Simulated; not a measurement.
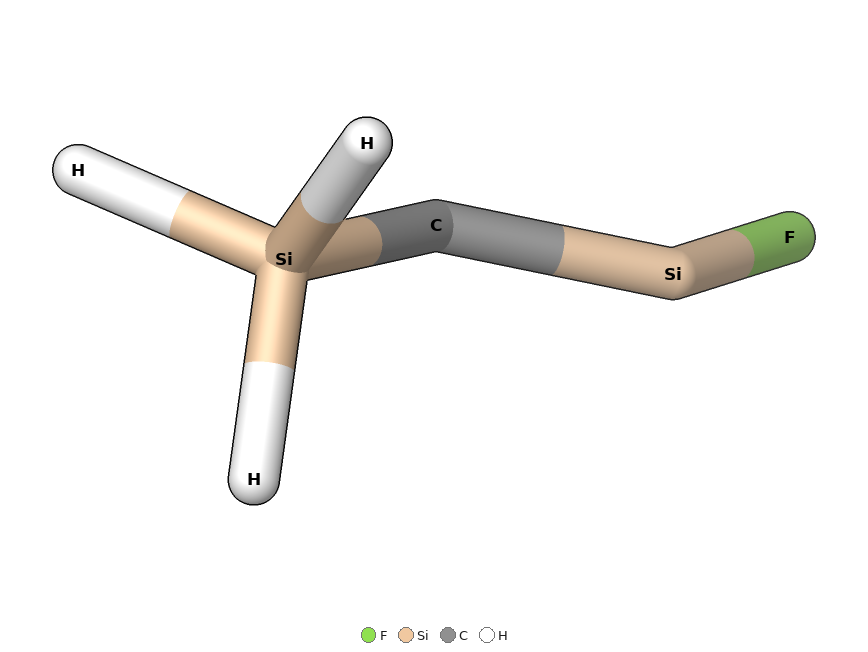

The computed structure is the end point of a PBE0-D4/def2-TZVP optimisation. No frequency run is at hand to confirm it as a minimum. Properties computed with RKS PBE0-D4/def2-TZVPP.

**What is the HOMO–LUMO gap?**

3.13 eV.

**What is the dispersion correction?**

−12.5 kJ/mol.

**What is the HOMO energy (Kohn–Sham orbital)?**

−7.05 eV.

The PBE0-D4/def2-TZVPP run behind this (7 atoms in its input) took 1 s (wall time) on 2 threads of AMD EPYC 9R45. The host was shared, and the program was a development build.
